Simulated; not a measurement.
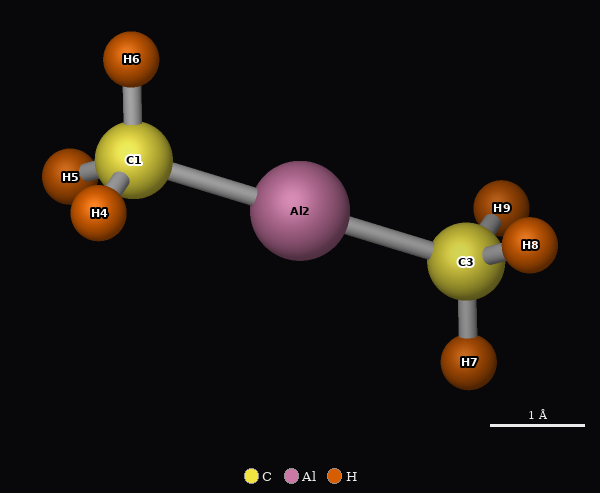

The structure as given in the input (ball-and-stick view, seen at a tilt; atoms are numbered from 1 in the order of the input). Sticks mark near contacts. Bond lengths as drawn: Al–C 1.91 Å and C–H 1.10 Å.

# Single-point calculation, with input and output: C$_{2}$H$_{6}$Al (charge +1)

- system: C$_{2}$H$_{6}$Al, charge +1
- method: wB97M-V/def2-TZVP, RKS

The geometry was optimised with PBE0/def2-SVP.

**Log**
```
Functional definition: wB97M-V
  name "wB97M-V"
  parameter omega = 0.3/bohr
  parameter cx = 0.15
  parameter cx01 = 1.007
  parameter cx10 = 0.259
  parameter css00 = 0.443
  parameter css04 = -1.437
  parameter css10 = -4.535
  parameter css20 = -3.390
  parameter css43 = 4.278
  parameter cos00 = 1.000
  parameter cos10 = 1.358
  parameter cos20 = 2.924
  parameter cos21 = -8.812
  parameter cos60 = -1.390
  parameter cos61 = 9.142
  parameter b = 6.0
  parameter c = 0.01
  gx(w, u) = 1 - cx + cx01*u + cx10*w
  gss(w, u) = css00 + css04*u^4 + css10*w + css20*w^2 + css43*w^4*u^3
  gos(w, u) = cos00 + cos10*w + (cos20 + cos21*u)*w^2 + (cos60 + cos61*u)*w^6
  exchange = spin_sum(e_x_unif_sr(omega)*gx(b97_w, b97_u_x)) + cx*exact_x_sr(omega) + exact_x_lr(omega)
  correlation = spin_sum(e_c_pw_mod_same_spin*gss(b97_w, b97_u_same))
      + integral(e_c_pw_mod_opposite_spin*gos(b97_w_opposite, b97_u_opposite)) + vv10(b, c)
883 factors; their error is unknown
267 factors; integrals over basis functions are off by at most 1.4e-5 eV
mean field evaluation 1: about -8749.9225 eV, gradient 7.1e1 eV
mean field evaluation 2: about -8754.5303 eV, gradient 5.1e1 eV
mean field evaluation 4: about -8760.8294 eV, gradient 5.4e-1 eV
mean field evaluation 8: about -8760.8311 eV, gradient 2.9e-1 eV
mean field evaluation 16: about -8760.8313 eV, gradient 2.1e-5 eV
mean field -8760.83126323 eV, -321.9546106188 hartree, gradient 2.1e-5 eV, S^2 0.000000; 0 other end points of the search recorded, 0 dependent functions left out
reference -8760.83131216 eV, -321.9546124173 hartree; 15, 15 occupied and 120, 120 virtual orbitals, 883 factors
Total energy: -8760.83131216 eV, -321.9546124173 hartree
```

The run was set up as follows.

**Input file**
```yaml
crystal:
  periodic: [false, false, false]
  atoms:
    - symbol: C
      position_ang: [-0.928462, 1.268844, -1.066738]
    - symbol: Al
      position_ang: [0.010002, -0.004931, -0.001857]
    - symbol: C
      position_ang: [0.948083, -1.279137, 1.062895]
    - symbol: H
      position_ang: [-1.834425, 0.816498, -1.504845]
    - symbol: H
      position_ang: [-0.289631, 1.632347, -1.889247]
    - symbol: H
      position_ang: [-1.233804, 2.135045, -0.455832]
    - symbol: H
      position_ang: [1.255847, -2.144257, 0.451615]
    - symbol: H
      position_ang: [0.308490, -1.644933, 1.883840]
    - symbol: H
      position_ang: [1.852500, -0.825777, 1.503067]
basis:
  gaussian:
    orbitals: def2-TZVP
total_charge: 1
hamiltonian:
  xc: {name: wB97M-V}
```

Run as:
```bash
dft run input.yaml --threads 1 --pin off --max-ram 3480MiB --events-out events.jsonl --progress --plain --runs-dir runs
```

**Results in brief**

```tsv
quantity	value
outcome	converged
total energy	−321.954612 hartree
basis functions	135
SCF solution under orbital rotations	stable
hardware	1 thread of Arm Neoverse V1, 24 GiB of memory available, shared host
wall time	11 s
peak memory	0.29 GiB
```
